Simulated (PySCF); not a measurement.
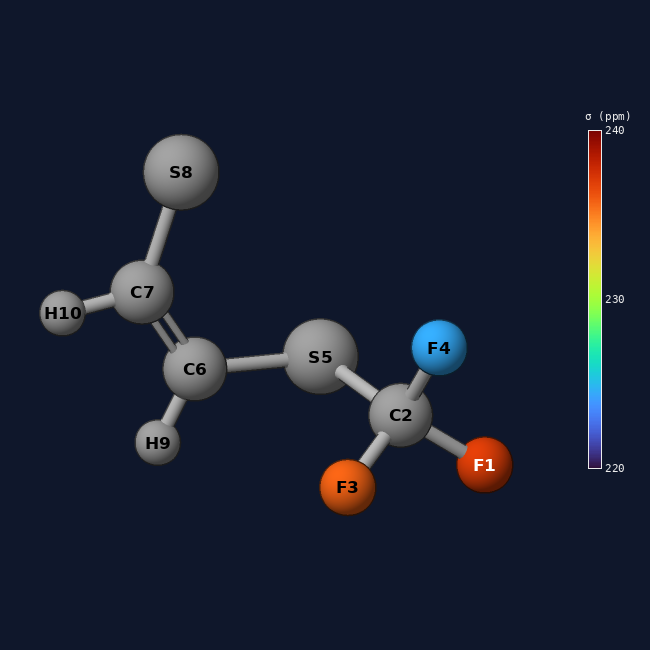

Atoms are coloured by their isotropic NMR shieldings (F only, the others grey). State: charge −1, singlet. Geometry: an image of a reaction path computed with GFN2-xTB, not a minimum. Properties computed with GIAO PBE0/pcSseg-1 NMR shielding, non-relativistic, gas phase (PySCF 2.14.0).

List the isotropic NMR shieldings of the F atoms.

```json
{"atom": "F1", "σ (ppm)": "236.9"}
{"atom": "F3", "σ (ppm)": "235.8"}
{"atom": "F4", "σ (ppm)": "224.5"}
```

Cost: the PBE0/pcSseg-1 NMR shielding run behind this (10 atoms in its input) took 15 s of wall time on one thread of Intel Xeon Platinum 8488C, with a peak memory of 0.75 GiB. The host was shared with other jobs.
